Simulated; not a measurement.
**Te2Pt (slab): density, localisation and related maps**

```
CELL_PARAMETERS angstrom
3.97372 0.00000 0.00000
-1.98686 3.44134 0.00000
0.00000 0.00000 23.13251
ATOMIC_POSITIONS crystal
Pt 0.00000 0.00000 0.25540
Te 0.33333 0.66667 0.31628
Te 0.66667 0.33333 0.19453
Pt 0.33333 0.66667 0.59027
Te 0.66667 0.33333 0.65114
Te 0.00000 0.00000 0.52940
```

A point of a scan over the structure, not its minimum; PAW files of the earlier set (soft_1).

Level of theory: DFT PBE+D3(BJ), scalar-relativistic, plane waves, PAW.

Core electrons are frozen (PAW), and the valence fields are smoothed inside the atomic spheres.

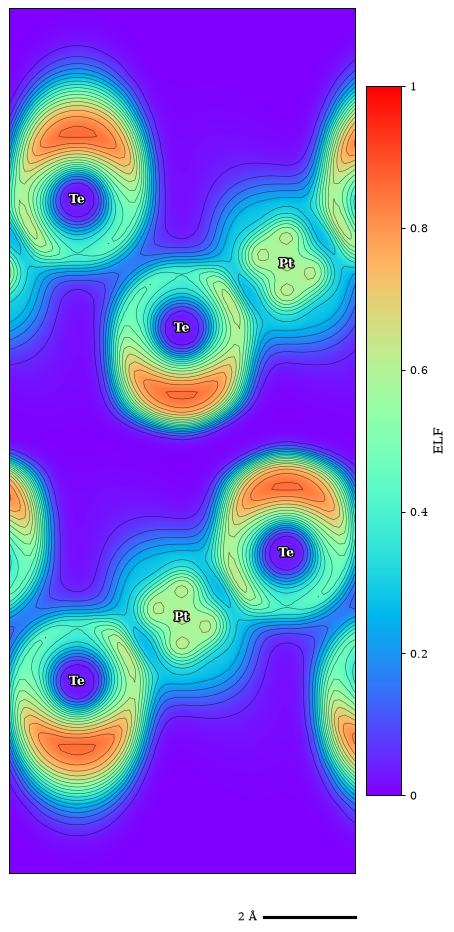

Figure 1. Electron localisation function on the (110) plane of the calculation cell, a cut from vacuum to vacuum.

### Interpret the plot.

- Atoms in the plane: Pt and Te.
- Te–Pt (2.69 Å): the ELF is about 0.55 at the midpoint.
- The features right at Pt lie inside the PAW spheres, where the map follows smoothed inner orbitals and isn't to be read closely.

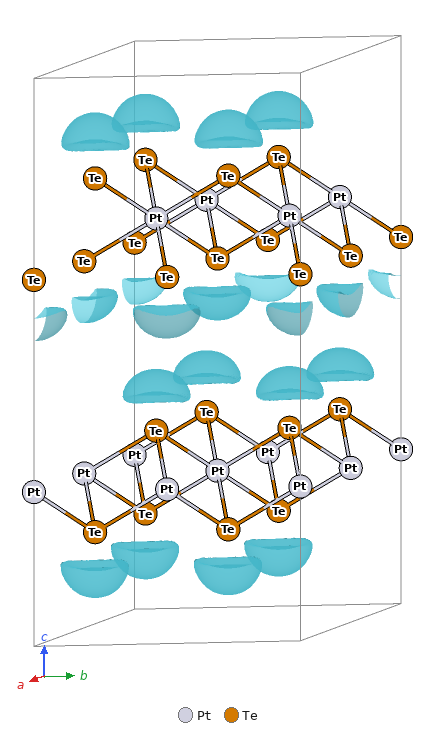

Figure 2. Isosurface of the ELF at 0.75 (cyan), seen slightly off an axis. Core shells and regions of very low density are left out. Sticks mark near contacts.

### Identify the bonds, lone pairs and shells in this picture.

The surface consists of four lobes on Te, pointing away from the bonds (lone pairs), counted in one cell of 6 atoms. Counts are for one cell; the picture repeats the cell along the surface.

### Does the calculation make it a metal, or give it a gap?

It is gapped, with a Kohn–Sham gap of 0.61 eV on the k-point mesh (the band edges may lie off the mesh, which would make the gap smaller).

Timing: the PBE+D3(BJ) single point behind this (6 atoms in its input) took 5.6 s of wall time on 2 threads of AMD EPYC 9R45 (Zen 5), with a peak memory of 0.68 GiB. Launch command: `dft run input.yaml --threads 2 --pin off --max-ram 6144MiB --backend cpu --events-out ev --progress --plain --runs-dir out`. The host was shared, so the time is rough. The program was a development build.
